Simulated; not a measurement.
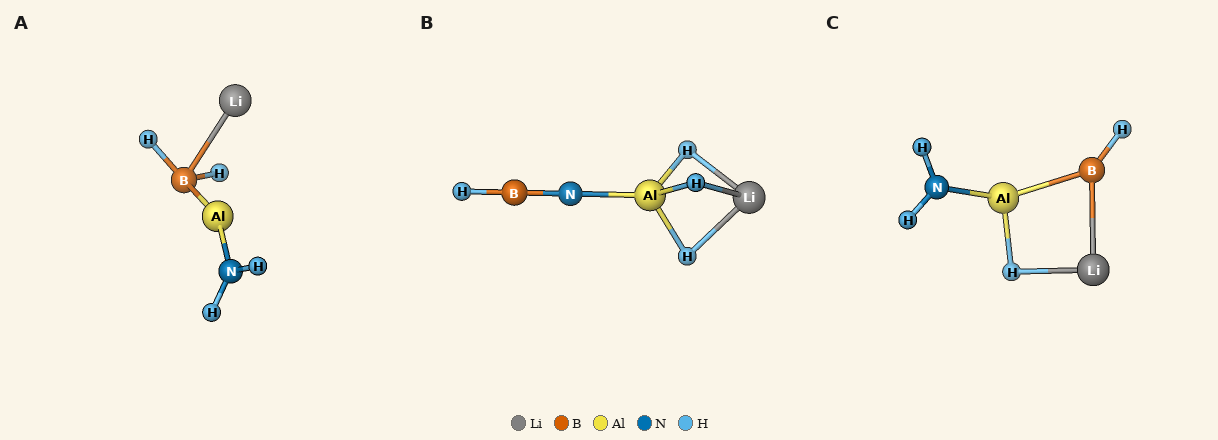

3 stationary structures of one formula. Geometries: PBE0-D4/def2-TZVP. Electronic energies: PBE-D4/def2-TZVPP, without zero-point energy. No frequency run is at hand to confirm each as a minimum. Each is one conformer, not always the lowest.

### Which structure is the most stable?

B is lowest (C3v); A lies 150.1 kJ/mol above it (Cs), C lies 263.7 kJ/mol above it (C1).

Cost: 3 timed runs behind this (PBE-D4/def2-TZVPP; inputs of 8 atoms) took 1.6 to 1.7 s of wall time each, on 2 threads of Arm Neoverse V2. The hosts were shared, so the times are rough. The program was a development build.
